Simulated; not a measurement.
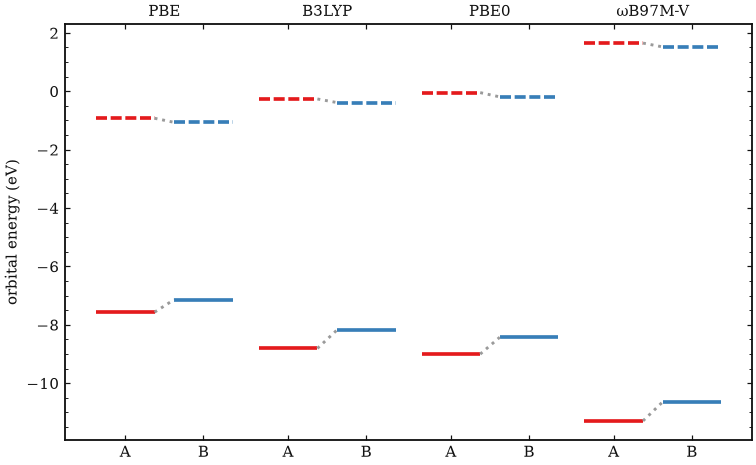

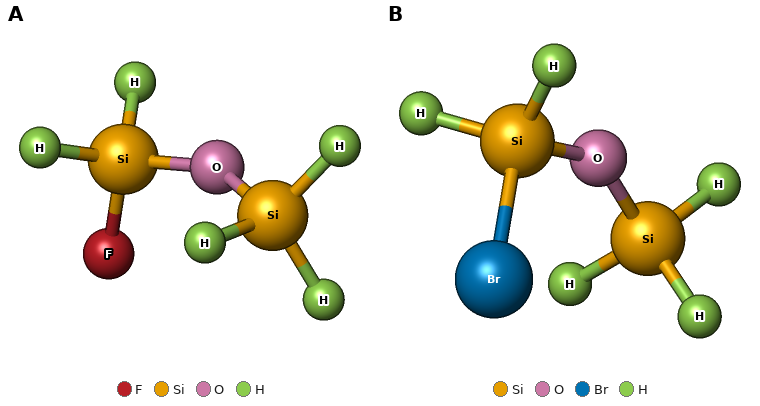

One change: A, Si₂H₅OF (SMILES F[SiH2]O[SiH3]), becomes B, Si₂H₅OBr (SMILES [SiH3]O[SiH2]Br). F on Si is replaced by Br. HOMO (solid) and LUMO (dashed) computed in def2-TZVPP at PBE0-D4/def2-TZVP geometries, both minima by their frequencies, gas phase. Empty levels above zero depend strongly on the basis.

What does the change do to HOMO and LUMO?

Answer. PBE: the HOMO rises by 0.43 eV, the LUMO falls by 0.14 eV, and the separation goes from 6.64 to 6.07 eV. B3LYP: the HOMO rises by 0.63 eV, the LUMO falls by 0.12 eV, and the separation goes from 8.55 to 7.79 eV. PBE0: the HOMO rises by 0.58 eV, the LUMO falls by 0.15 eV, and the separation goes from 8.96 to 8.23 eV. ωB97M-V: the HOMO rises by 0.65 eV, the LUMO falls by 0.13 eV, and the separation goes from 12.94 to 12.16 eV.

Do the functionals agree on the effect?

Answer. They agree on the direction for both levels; the HOMO shift lies between 0.43 and 0.65 eV and the LUMO shift between −0.15 and −0.12 eV, while the separations themselves differ by up to 6.3 eV between functionals.

Caveats: one conformer of each flexible molecule.
